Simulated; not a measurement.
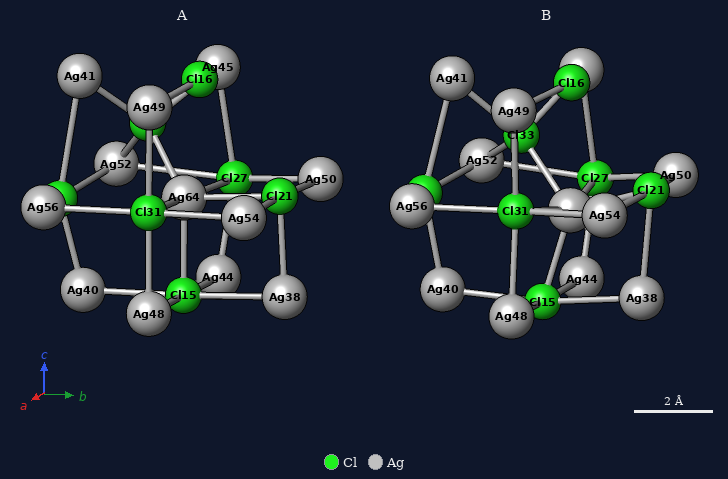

Two geometries of a defect cell of composition Cl33Ag32 (cell charge +1), drawn at one scale. One is the start of a relaxation, the other its converged end. A ball-and-stick model of the atoms within 4.2 Å of the atom that moves most (axes of the cell of the calculation (origin shifted)), seen slightly off an axis.

Theory: DFT, HSE06, PAW, plane waves. Set-up: plane-wave cutoff 420 eV; k-point mesh 1 × 1 × 1; mesh shifted by (0.25, 0.25, 0.25); collinear spin; atoms relaxed in a fixed cell; force threshold 0.03 eV/Å; at most 80 steps.

Question: Which of the two is the end point?

Answer: Structure B is the relaxed one. An Ag atom moves most: 0.70 Å along [−2 3 −2]. By element the largest moves are Ag 0.70 Å, Cl 0.45 Å. The cell doesn't change. Near-neighbour distances that change, for instance: Ag–Cl 2.661 → 2.883 Å, Ag–Cl 3.284 → 3.115 Å, Ag–Cl 3.132 → 2.985 Å, Ag–Cl 2.700 → 2.847 Å. Among the angles between lasting bonds that change: Cl–Ag–Cl 95.5° → 121.4°, Cl–Ag–Cl 115.7° → 91.4°, Ag–Cl–Ag 114.9° → 136.5°. The energy falls by 0.157 eV per cell of the calculation in 15 geometry steps. Largest force component: 0.13 eV/Å at the start, 0.021 eV/Å at the end. The forces were under the threshold at step 5, but the run went on from there. Cost: 5.7 min on 1 × NVIDIA GB200 with 8 threads of Arm Neoverse-V2, peak memory 5 GiB.

Limits of the set-up: the cell is charged, on a uniform background, and energies carry no finite-size correction.
